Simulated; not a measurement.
# SrTiO3/SrZrO3 superlattice along [001] (80 atoms): a short ab initio trajectory

Wanted: a short trajectory of SrTiO3/SrZrO3 superlattice along [001] (80 atoms) with its pair distributions.

Main program and level: unnamed code; Kohn-Sham DFT, LDA, PAW (set soft_2), plane waves.

**1. Set-up**

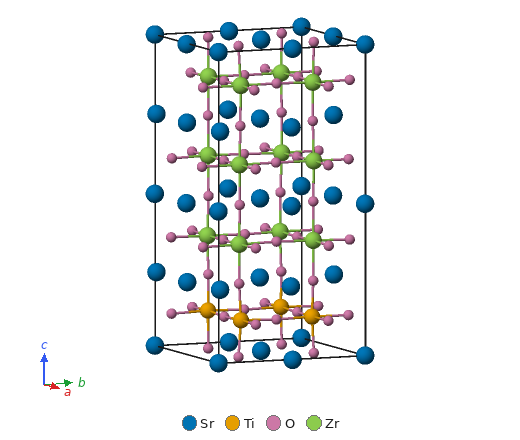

The starting structure, seen from the side, with the c axis up (strontium blue, titanium orange, oxygen pink, zirconium green). Some periodic images of atoms are drawn too.

The cell holds 80 atoms: 16 Sr, 4 Ti, 48 O and 12 Zr. Its edges and angles: a = 8.200 Å, b = 8.200 Å, c = 16.075 Å, α = 90.0°, β = 90.0°, γ = 90.0°. It derives from SrTiO3 and SrZrO3. Cubic perovskite lattice with in-plane constant 4.1 Å; 1 period of SrTiO3 and 3 of SrZrO3 along [001], 2 x 2 in-plane cells; the two parts stretched along z by 0.9207 and 1.0; every coordinate displaced by a Gaussian of 0.03 Å. Regions: SrTiO3, 20 atoms (4 Sr, 4 Ti and 12 O); SrZrO3, 60 atoms (12 Sr, 12 Zr and 36 O).

Limits known from the start: The host structure and its lattice constant were typed by rule, without a check against the phase diagram. Only the Γ point is sampled, in a cell whose shortest periodic width is 8 Å.

**2. Dynamics started at 400 K**

A Nosé–Hoover thermostat steers the temperature while disturbing the dynamics little. The time step is 1.0 fs.

Contents of input.yaml:

```yaml
crystal:
  lattice:
    - [8.2, 0.0, 0.0]
    - [0.0, 8.2, 0.0]
    - [0.0, 0.0, 16.07487]
  atoms:
    - { symbol: Sr, position: [0.99862, 0.9985, 0.00034] }
    - { symbol: Ti, position: [0.25622, 0.24844, 0.12148] }
    - { symbol: O, position: [0.24853, 0.25331, 0.99918] }
    - { symbol: O, position: [0.00255, 0.25156, 0.11836] }
    - { symbol: O, position: [0.25126, 0.00257, 0.11719] }
    - { symbol: Sr, position: [0.99678, 0.00982, 0.23613] }
    - { symbol: Zr, position: [0.24794, 0.24836, 0.36179] }
    - { symbol: O, position: [0.25246, 0.25274, 0.2377] }
    - { symbol: O, position: [0.99672, 0.25398, 0.36343] }
    - { symbol: O, position: [0.25176, 0.99968, 0.36274] }
    - { symbol: Sr, position: [0.00417, 0.99556, 0.48862] }
    - { symbol: Zr, position: [0.24508, 0.25474, 0.61947] }
    - { symbol: O, position: [0.25792, 0.25191, 0.48978] }
    - { symbol: O, position: [0.99998, 0.25127, 0.61769] }
    - { symbol: O, position: [0.2523, 0.0044, 0.61649] }
    - { symbol: Sr, position: [0.00102, 0.00793, 0.74483] }
    - { symbol: Zr, position: [0.25312, 0.25321, 0.87346] }
    - { symbol: O, position: [0.25125, 0.25112, 0.74775] }
    - { symbol: O, position: [0.99623, 0.24343, 0.87162] }
    - { symbol: O, position: [0.24532, 0.99434, 0.87191] }
    - { symbol: Sr, position: [0.00417, 0.50115, 0.99896] }
    - { symbol: Ti, position: [0.24831, 0.7492, 0.12026] }
    - { symbol: O, position: [0.25404, 0.75248, 0.99992] }
    - { symbol: O, position: [0.99843, 0.7479, 0.11839] }
    - { symbol: O, position: [0.25539, 0.49532, 0.11831] }
    - { symbol: Sr, position: [0.99224, 0.49482, 0.23455] }
    - { symbol: Zr, position: [0.25004, 0.74246, 0.36289] }
    - { symbol: O, position: [0.24821, 0.75174, 0.23407] }
    - { symbol: O, position: [0.00391, 0.74814, 0.35954] }
    - { symbol: O, position: [0.24547, 0.50468, 0.35977] }
    - { symbol: Sr, position: [0.00109, 0.49577, 0.49315] }
    - { symbol: Zr, position: [0.25311, 0.75237, 0.61561] }
    - { symbol: O, position: [0.25051, 0.74556, 0.48883] }
    - { symbol: O, position: [0.00079, 0.74638, 0.61861] }
    - { symbol: O, position: [0.24878, 0.49664, 0.61807] }
    - { symbol: Sr, position: [0.99603, 0.49755, 0.74603] }
    - { symbol: Zr, position: [0.24453, 0.75307, 0.87214] }
    - { symbol: O, position: [0.25597, 0.75103, 0.74568] }
    - { symbol: O, position: [0.99895, 0.74901, 0.87123] }
    - { symbol: O, position: [0.25109, 0.498, 0.87182] }
    - { symbol: Sr, position: [0.49134, 0.00088, 0.99704] }
    - { symbol: Ti, position: [0.75103, 0.25861, 0.11788] }
    - { symbol: O, position: [0.74576, 0.24418, 0.99994] }
    - { symbol: O, position: [0.49967, 0.25342, 0.11526] }
    - { symbol: O, position: [0.75223, 0.99131, 0.1166] }
    - { symbol: Sr, position: [0.50615, 0.99881, 0.23296] }
    - { symbol: Zr, position: [0.74779, 0.24844, 0.36182] }
    - { symbol: O, position: [0.75383, 0.24553, 0.23589] }
    - { symbol: O, position: [0.49445, 0.24848, 0.36171] }
    - { symbol: O, position: [0.74821, 0.00177, 0.35901] }
    - { symbol: Sr, position: [0.49512, 0.99797, 0.48615] }
    - { symbol: Zr, position: [0.75225, 0.24842, 0.61787] }
    - { symbol: O, position: [0.74514, 0.253, 0.48829] }
    - { symbol: O, position: [0.50033, 0.24998, 0.61696] }
    - { symbol: O, position: [0.7441, 0.99596, 0.61732] }
    - { symbol: Sr, position: [0.49702, 0.0009, 0.74501] }
    - { symbol: Zr, position: [0.75081, 0.2572, 0.87253] }
    - { symbol: O, position: [0.75189, 0.25425, 0.74268] }
    - { symbol: O, position: [0.49645, 0.25392, 0.87287] }
    - { symbol: O, position: [0.74894, 0.00143, 0.8723] }
    - { symbol: Sr, position: [0.50258, 0.50422, 0.99969] }
    - { symbol: Ti, position: [0.74718, 0.74543, 0.11749] }
    - { symbol: O, position: [0.75201, 0.7554, 0.00052] }
    - { symbol: O, position: [0.49866, 0.75189, 0.11739] }
    - { symbol: O, position: [0.74635, 0.50294, 0.11426] }
    - { symbol: Sr, position: [0.4953, 0.4984, 0.23499] }
    - { symbol: Zr, position: [0.74917, 0.75265, 0.36232] }
    - { symbol: O, position: [0.74976, 0.75199, 0.23286] }
    - { symbol: O, position: [0.50473, 0.74851, 0.36023] }
    - { symbol: O, position: [0.74704, 0.50292, 0.36455] }
    - { symbol: Sr, position: [0.50204, 0.49728, 0.48959] }
    - { symbol: Zr, position: [0.75499, 0.75354, 0.61821] }
    - { symbol: O, position: [0.75314, 0.75107, 0.48803] }
    - { symbol: O, position: [0.49342, 0.75288, 0.61668] }
    - { symbol: O, position: [0.74744, 0.49931, 0.61882] }
    - { symbol: Sr, position: [0.50032, 0.4979, 0.74611] }
    - { symbol: Zr, position: [0.75071, 0.74924, 0.87076] }
    - { symbol: O, position: [0.74173, 0.75272, 0.7458] }
    - { symbol: O, position: [0.50338, 0.7555, 0.87455] }
    - { symbol: O, position: [0.74666, 0.50349, 0.87311] }
kpoints:
  mp_grid: { grid: [1, 1, 1] }
hamiltonian:
  xc: lda
scf:
  occupations: { method: fixed }
output:
  forces: true
md:
  timestep: 1.0
  n_steps: 200
  ensemble: nvt_nose_hoover
  temperature: 400
  initial_velocities: maxwell_boltzmann
  seed: 7703
```

Started as:

```
$ dft run input.yaml --threads 4 --pin off --max-ram 8192MiB --backend cpu --events-out ev --progress --plain --runs-dir out
```

The log of the run:

```text
Warning: md: disabling space-group detection — thermal motion breaks the input geometry's symmetry, so no spatial operation reduces the k-mesh or symmetrises the density; time reversal is kept, so that k and −k are solved as one point where they differ and the mesh holds both, and exact exchange and, on two spinor components, a DFT+U term hold to it where the run has them: [...]
Engine: dft, aarch64-unknown-linux-gnu
Pseudopotentials: kind: paw
Pseudopotential: Sr, paw, valence charge 10, recommended cutoff 420 eV (normal), Sr.paw
Pseudopotential: Ti, paw, valence charge 12, recommended cutoff 420 eV (normal), Ti.paw
Pseudopotential: O, paw, valence charge 6, recommended cutoff 420 eV (normal), O.paw
Pseudopotential: Zr, paw, valence charge 12, recommended cutoff 420 eV (normal), Zr.paw
[... 3 lines on functional and potentials left out ...]
Crystal: 80 atoms, lattice volume = 1080.874 Å³
Basis set: ecut = 420 eV, 21165 PW (Γ)
Bands: 400, of which v1, the nominal top of the filled ones, is band 320 counted from 1 (319 counted from 0)
Symmetry: 1 space group operations
k-points: 1
[... 13 lines on functional and potentials left out ...]
Initial density: superposition of atomic densities (neutral atoms: chi_scale 0, normalization atom), corrected by the library's trained network
Initial wavefunctions: pseudopotential atomic-orbital guess
Functional: x = slater, c = lda
SCF iter   1: F=—  HF=-140630.836989 eV  |F-HF|=—  |Δ(HF+E_count)|=         —  Δρ=1.45e-2  dr2=1.95e0  ethr=1.77e-3  ⟨swp⟩=5.0  Hψ=1528  notcnv=0  defer=74
preconditioner: auto → Resta (q_TF=auto, 2.500 Å⁻¹)  ε∞=4.0  [insulator: Δε(μ)=1.611 eV  Ē_g=15.202 eV  n_scr=296 (ndim 8)  ℏωp=26.5 eV  f_vac=0.002  ε∞_Penn≈4.0]
SCF iter   2: F=—  HF=-140630.364310 eV  |F-HF|=—  |Δ(HF+E_count)|=   4.73e-1  Δρ=5.26e-3  dr2=1.77e-1  ethr=3.05e-4  ⟨swp⟩=3.0  Hψ=661  notcnv=0  defer=78
SCF iter   3: F=—  HF=-140630.325327 eV  |F-HF|=—  |Δ(HF+E_count)|=   3.90e-2  Δρ=2.43e-3  dr2=5.09e-2  ethr=2.77e-5  ⟨swp⟩=3.0  Hψ=610  notcnv=0  defer=78
SCF iter   4: F=—  HF=-140630.315950 eV  |F-HF|=—  |Δ(HF+E_count)|=   9.38e-3  Δρ=1.44e-3  dr2=2.39e-2  ethr=7.95e-6  ⟨swp⟩=3.0  Hψ=649  notcnv=0  defer=78
SCF iter   5: F=—  HF=-140630.310606 eV  |F-HF|=—  |Δ(HF+E_count)|=   5.34e-3  Δρ=3.46e-4  dr2=1.44e-3  ethr=3.73e-6  ⟨swp⟩=3.0  Hψ=647  notcnv=0  defer=78
SCF iter   6: F=—  HF=-140630.310334 eV  |F-HF|=—  |Δ(HF+E_count)|=   2.72e-4  Δρ=1.32e-4  dr2=1.53e-4  ethr=2.25e-7  ⟨swp⟩=2.0  Hψ=469  notcnv=0  defer=78
SCF iter   7: F=—  HF=-140630.310512 eV  |F-HF|=—  |Δ(HF+E_count)|=   1.78e-4  Δρ=7.90e-5  dr2=6.61e-5  ethr=2.39e-8  ⟨swp⟩=2.0  Hψ=552  notcnv=0  defer=77
SCF iter   8: F=—  HF=-140630.313663 eV  |F-HF|=—  |Δ(HF+E_count)|=   3.15e-3  Δρ=1.78e-5  dr2=2.96e-6  ethr=1.03e-8  ⟨swp⟩=2.0  Hψ=690  notcnv=0  defer=75
SCF iter   9: F=—  HF=-140630.313664 eV  |F-HF|=—  |Δ(HF+E_count)|=   3.86e-7  Δρ=1.31e-5  dr2=2.02e-6  ethr=4.63e-10  ⟨swp⟩=2.0  Hψ=645  notcnv=0  defer=75
SCF iter  10: F=—  HF=-140630.313663 eV  |F-HF|=—  |Δ(HF+E_count)|=   3.05e-7  Δρ=5.86e-6  dr2=3.32e-7  ethr=3.15e-10  ⟨swp⟩=2.0  Hψ=645  notcnv=0  defer=75
SCF iter  11: F=-140630.313663 eV  HF=-140630.313663 eV  |F-HF|=1.64e-8  |Δ(HF+E_count)|=   2.48e-8  Δρ=2.08e-6  dr2=3.94e-8  ethr=1.25e-11  ⟨swp⟩=4.0  Hψ=1186  notcnv=0
SCF 1 converged in 11 iterations: F = -140630.313663 eV  dr2 = 3.94e-8
  greatest PAW one-centre occupation: 0.999 electrons in one spin orbital (limit 2), on the Ti atom at site 1 (counted from 0), in its partial waves of l = 0
md step     0: t =     0.00 fs  T =   400.0 K  F+E_penalty+E_count = -140630.31366342 eV  E_kin = 4.084616 eV  conserved = -140626.22904746 eV  (11 SCF iters)
[...]
md step     1: t =     1.00 fs  T =   399.1 K  F+E_penalty+E_count = -140630.30489488 eV  E_kin = 4.075825 eV  conserved = -140626.22906977 eV  (8 SCF iters)
[...]
md step     2: t =     2.00 fs  T =   396.8 K  F+E_penalty+E_count = -140630.28139793 eV  E_kin = 4.052361 eV  conserved = -140626.22903952 eV  (8 SCF iters)
md step     3: t =     3.00 fs  T =   393.2 K  F+E_penalty+E_count = -140630.24366161 eV  E_kin = 4.014717 eV  conserved = -140626.22895575 eV  (8 SCF iters)
md step     4: t =     4.00 fs  T =   388.2 K  F+E_penalty+E_count = -140630.19305027 eV  E_kin = 3.964265 eV  conserved = -140626.22881998 eV  (8 SCF iters)
md step     5: t =     5.00 fs  T =   382.2 K  F+E_penalty+E_count = -140630.13177509 eV  E_kin = 3.903218 eV  conserved = -140626.22863735 eV  (3 SCF iters)
md step     6: t =     6.00 fs  T =   375.5 K  F+E_penalty+E_count = -140630.06280269 eV  E_kin = 3.834545 eV  conserved = -140626.22841791 eV  (3 SCF iters)
md step     7: t =     7.00 fs  T =   368.4 K  F+E_penalty+E_count = -140629.98969937 eV  E_kin = 3.761810 eV  conserved = -140626.22817466 eV  (3 SCF iters)
md step     8: t =     8.00 fs  T =   361.3 K  F+E_penalty+E_count = -140629.91641845 eV  E_kin = 3.688962 eV  conserved = -140626.22792300 eV  (3 SCF iters)
md step     9: t =     9.00 fs  T =   354.5 K  F+E_penalty+E_count = -140629.84704438 eV  E_kin = 3.620079 eV  conserved = -140626.22768061 eV  (2 SCF iters)
md step    10: t =    10.00 fs  T =   348.5 K  F+E_penalty+E_count = -140629.78551403 eV  E_kin = 3.559093 eV  conserved = -140626.22746313 eV  (8 SCF iters)
md step    11: t =    11.00 fs  T =   343.7 K  F+E_penalty+E_count = -140629.73534204 eV  E_kin = 3.509510 eV  conserved = -140626.22728593 eV  (4 SCF iters)
md step    12: t =    12.00 fs  T =   340.2 K  F+E_penalty+E_count = -140629.69937849 eV  E_kin = 3.474176 eV  conserved = -140626.22716282 eV  (3 SCF iters)
md step    13: t =    13.00 fs  T =   338.4 K  F+E_penalty+E_count = -140629.67962615 eV  E_kin = 3.455092 eV  conserved = -140626.22709955 eV  (4 SCF iters)
md step    14: t =    14.00 fs  T =   338.2 K  F+E_penalty+E_count = -140629.67713670 eV  E_kin = 3.453316 eV  conserved = -140626.22709753 eV  (3 SCF iters)
md step    15: t =    15.00 fs  T =   339.7 K  F+E_penalty+E_count = -140629.69199611 eV  E_kin = 3.468941 eV  conserved = -140626.22715253 eV  (2 SCF iters)
md step    16: t =    16.00 fs  T =   342.9 K  F+E_penalty+E_count = -140629.72339880 eV  E_kin = 3.501175 eV  conserved = -140626.22725330 eV  (3 SCF iters)
md step    17: t =    17.00 fs  T =   347.5 K  F+E_penalty+E_count = -140629.76979927 eV  E_kin = 3.548485 eV  conserved = -140626.22738836 eV  (2 SCF iters)
md step    18: t =    18.00 fs  T =   353.4 K  F+E_penalty+E_count = -140629.82911974 eV  E_kin = 3.608806 eV  conserved = -140626.22754382 eV  (3 SCF iters)
md step    19: t =    19.00 fs  T =   360.4 K  F+E_penalty+E_count = -140629.89899131 eV  E_kin = 3.679782 eV  conserved = -140626.22770307 eV  (3 SCF iters)
md step    20: t =    20.00 fs  T =   368.1 K  F+E_penalty+E_count = -140629.97699919 eV  E_kin = 3.759009 eV  conserved = -140626.22785045 eV  (8 SCF iters)
md step    21: t =    21.00 fs  T =   376.5 K  F+E_penalty+E_count = -140630.06090768 eV  E_kin = 3.844252 eV  conserved = -140626.22797563 eV  (4 SCF iters)
md step    22: t =    22.00 fs  T =   385.2 K  F+E_penalty+E_count = -140630.14884304 eV  E_kin = 3.933632 eV  conserved = -140626.22807328 eV  (4 SCF iters)
md step    23: t =    23.00 fs  T =   394.2 K  F+E_penalty+E_count = -140630.23941660 eV  E_kin = 4.025750 eV  conserved = -140626.22813963 eV  (3 SCF iters)
[...]
md step   193: t =   193.00 fs  T =   507.0 K  F+E_penalty+E_count = -140633.44388783 eV  E_kin = 5.177015 eV  conserved = -140626.22962212 eV  (3 SCF iters)
md step   194: t =   194.00 fs  T =   504.1 K  F+E_penalty+E_count = -140633.42710588 eV  E_kin = 5.147583 eV  conserved = -140626.22951893 eV  (3 SCF iters)
md step   195: t =   195.00 fs  T =   502.1 K  F+E_penalty+E_count = -140633.41914539 eV  E_kin = 5.126816 eV  conserved = -140626.22947028 eV  (3 SCF iters)
md step   196: t =   196.00 fs  T =   501.0 K  F+E_penalty+E_count = -140633.42088382 eV  E_kin = 5.115571 eV  conserved = -140626.22948144 eV  (3 SCF iters)
md step   197: t =   197.00 fs  T =   500.8 K  F+E_penalty+E_count = -140633.43224834 eV  E_kin = 5.113753 eV  conserved = -140626.22955409 eV  (3 SCF iters)
md step   198: t =   198.00 fs  T =   501.4 K  F+E_penalty+E_count = -140633.45220166 eV  E_kin = 5.120308 eV  conserved = -140626.22968480 eV  (3 SCF iters)
md step   199: t =   199.00 fs  T =   502.7 K  F+E_penalty+E_count = -140633.47882193 eV  E_kin = 5.133302 eV  conserved = -140626.22986408 eV  (2 SCF iters)
[...]
md step   200: t =   200.00 fs  T =   504.3 K  F+E_penalty+E_count = -140633.50946757 eV  E_kin = 5.150093 eV  conserved = -140626.23007610 eV  (9 SCF iters)
SCF converged after 9 iterations
Free energy (F): -140633.509468 eV
Harris-Foulkes:  -140633.509468 eV  (|F-HF|=8.76e-9)
Internal energy: -140633.509468 eV  (E = F + TS)
E sigma→0 (E₀):  -140633.509468 eV
Fermi energy:    8.890985 eV
--- Per-component energies (eV) ---
  E_band       = -2990.254485
  E_kinetic    = 17450.244385
  E_local      = -37237.472826  (includes V_loc(G=0)·N_el)
  E_nonlocal   = 6673.634949
  E_hartree    = 12070.151139
  E_xc         = -8591.050740
  E_vxc        = -9907.339988  (∫ρ·V_xc dr)
  E_paw        = -86773.887698  (= ΣΔE_a)
  E_vpaw       = -4109.744236  (= ΣTr[D̂ρ^β])
  E_aug_tail   = 0.120429  (compensation charges beyond the density's cutoff)
  E_ewald      = -44240.356117
  E_core_change = 15.107010  (= ΣΔE_core)
  E_smearing   = -0.000000  (= −TS)
  E_closure    = 0.000000  (closes the sum)
  Σ components = -140633.509468   (vs F -140633.509468, Δ=0.00e0)
--- Forces (eV/Å), atoms counted from 1 ---
  atom   1  Sr    -0.01552121    -0.51459097     1.00955727
  atom   2  Ti     1.68817603    -0.61757335    -1.16763170
  atom   3  O     -0.12947557    -0.83010931    -0.69574823
  atom   4  O      0.85632952    -0.39065076    -0.48310884
  atom   5  O     -1.11691107    -0.01092440     0.58492262
  atom   6  Sr     0.07871462     0.12897038     0.23411069
  atom   7  Zr    -0.32191041    -1.75059823    -0.40221737
  atom   8  O      0.24199199     0.05606340     0.21366333
  atom   9  O      1.22774196    -0.04425282     0.48233716
  atom  10  O     -0.02282336     0.79554839    -0.73365046
  atom  11  Sr     0.00907453     0.18416416     0.52600070
  atom  12  Zr     0.01014469    -0.26453831     0.20899282
  atom  13  O      0.18737313     0.00746884    -0.95455420
  atom  14  O      0.25194426     0.42878976    -0.03255844
[...]
atom  79  O     -1.64155625     1.03294760    -0.21303673
  atom  80  O      0.61918057     0.06688741    -0.11018162
  max |Σ_I F_I| component: 6.20e-5 eV/Å
--- MD trajectory: 200 steps, t = 0.0 → 200.0 fs ---
  final state: T = 504.3 K   F+E_penalty+E_count = -140633.50946757 eV   E_kin = 5.150093 eV
  conserved energy: peak-to-peak 4.171e-3 eV (5.214e-5 eV/atom) over 200.0 fs
```

Elapsed: 18 min, on 4 threads of Arm Neoverse V2, shared host; peak memory 1.5 GiB; 69 min of CPU time.

The program notes that it switched symmetry off.

Rows from the run:

| time (fs) | T (K) | potential (meV/atom) | conserved (meV/atom) |
| --- | --- | --- | --- |
| 0.0 | 400 | 0.0 | 0.00 |
| 13.0 | 338 | 7.9 | 0.02 |
| 27.0 | 432 | -3.8 | 0.01 |
| 40.0 | 536 | -17.1 | -0.01 |
| 53.0 | 549 | -19.3 | 0.00 |
| 67.0 | 498 | -14.4 | 0.01 |
| 80.0 | 542 | -22.2 | 0.00 |
| 93.0 | 588 | -31.6 | -0.02 |
| 107.0 | 467 | -19.9 | 0.02 |
| 120.0 | 597 | -39.8 | -0.03 |
| 133.0 | 491 | -29.3 | 0.00 |
| 147.0 | 474 | -29.4 | -0.02 |
| 160.0 | 411 | -22.9 | -0.01 |
| 173.0 | 463 | -30.8 | -0.01 |
| 187.0 | 529 | -41.1 | -0.02 |
| 200.0 | 504 | -39.9 | -0.01 |

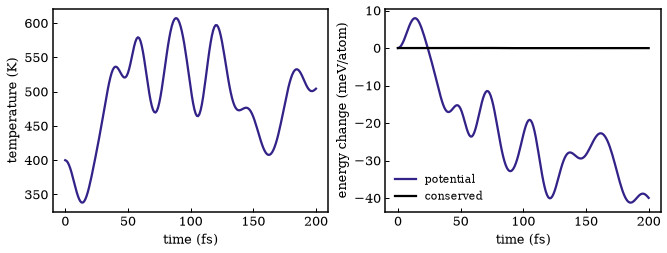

Temperature and energies against time.

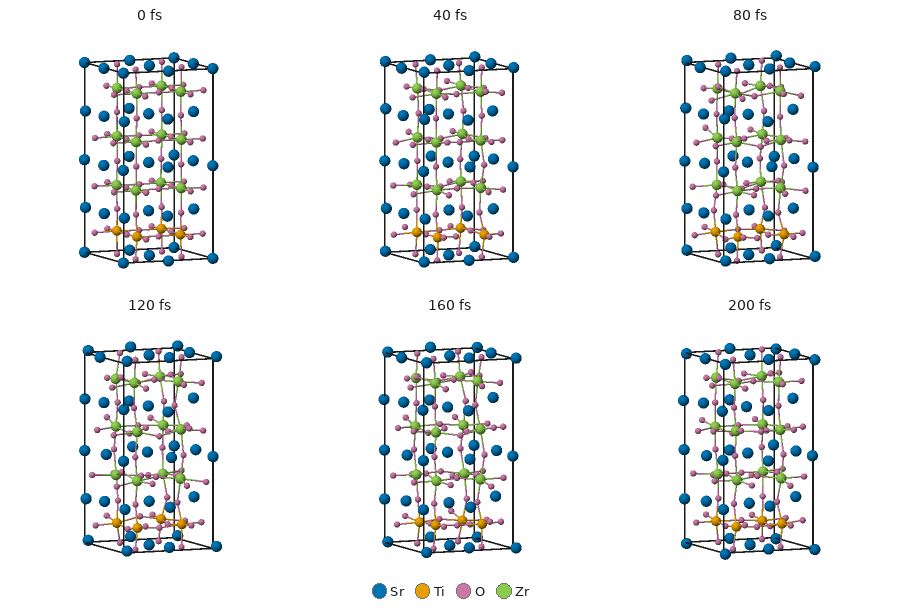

6 frames of the run.

Mean square displacement from the first frame to the last: Sr 0.080 Å², Ti 0.026 Å², O 0.20 Å², Zr 0.020 Å².

The mean square displacement by time lag:

| time lag (fs) | O (Å²) | Sr (Å²) | Ti (Å²) | Zr (Å²) |
| --- | --- | --- | --- | --- |
| 20 | 0.0285 | 0.00509 | 0.0120 | 0.00378 |
| 40 | 0.0785 | 0.0188 | 0.0334 | 0.0123 |
| 60 | 0.116 | 0.0373 | 0.0458 | 0.0209 |
| 80 | 0.136 | 0.0569 | 0.0512 | 0.0276 |
| 100 | 0.140 | 0.0741 | 0.0545 | 0.0323 |

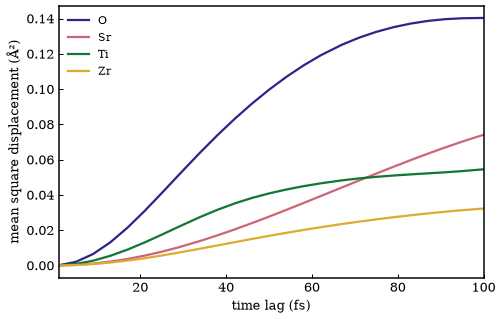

Mean square displacement, plotted against time lag.

Over the second half of 200 fs the temperature averages 492 K with swings of 49 K r.m.s. The conserved energy stays within 0.052 meV/atom, peak to peak. From first frame to last O has the largest mean square displacement, 0.20 Å² at the end; the farthest move is 0.79 Å. The mean temperature of 492 K lies well off the 400 K of the input, so the thermostat hasn't yet brought the run to equilibrium. The run spans 0.20 ps, too short for its means to be equilibrium values.

(Continued in part 2 of 2.)

[Logs are printed without paths, hosts, clocks, repeated set-up lines and the standing remarks that a program may print on its own settings, such as how far it seeks lower states.]

[Hosts, paths, dates, database ids (printed as entryN), source tags and the programs' standing remarks are cut or masked in the printed files.]
